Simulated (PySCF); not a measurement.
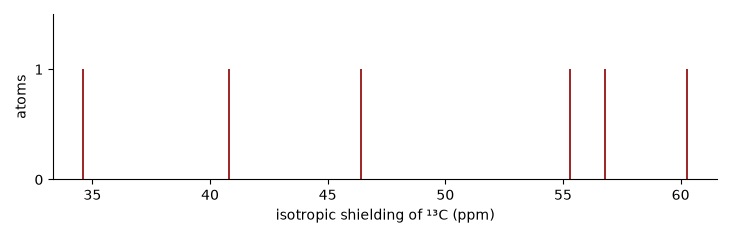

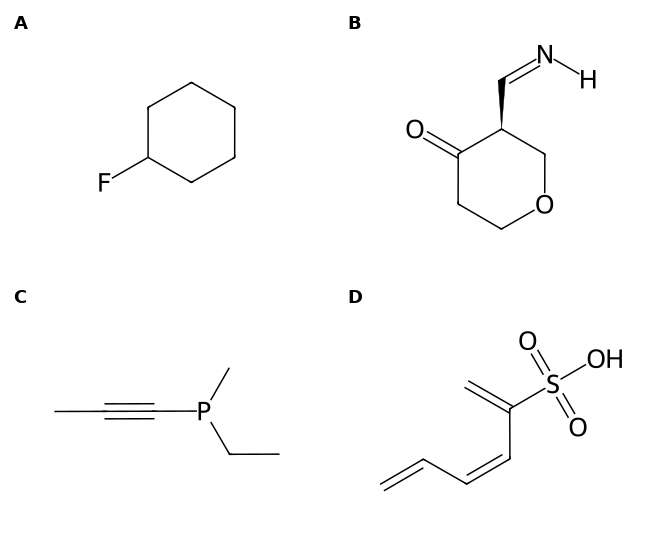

The sticks are computed shieldings of one of the molecules, for one fixed geometry (GFN2-xTB) with near-equal lines merged to their mean. Low shielding means a high chemical shift. Method: GIAO PBE0/pcSseg-1 NMR shielding, non-relativistic, gas phase (PySCF 2.14.0).

### Which molecule gives this pattern?

D, `C=C/C=C\C(=C)S(=O)(=O)O`. Its 6 C atoms give lines at 34.6, 40.8, 46.4, 55.3, 56.8, 60.3 ppm.

The geometry is semi-empirical. Around P such bond lengths and angles can be off by a tenth of an ångström or more and by several degrees, and values that hang on the shape move with them.

Timing: 4 timed runs behind this (PBE0/pcSseg-1 NMR shielding; inputs of 18 atoms) took 42 to 82 s of wall time each, on one thread of Arm Neoverse N1. The hosts were shared with other jobs, which can slow a run.
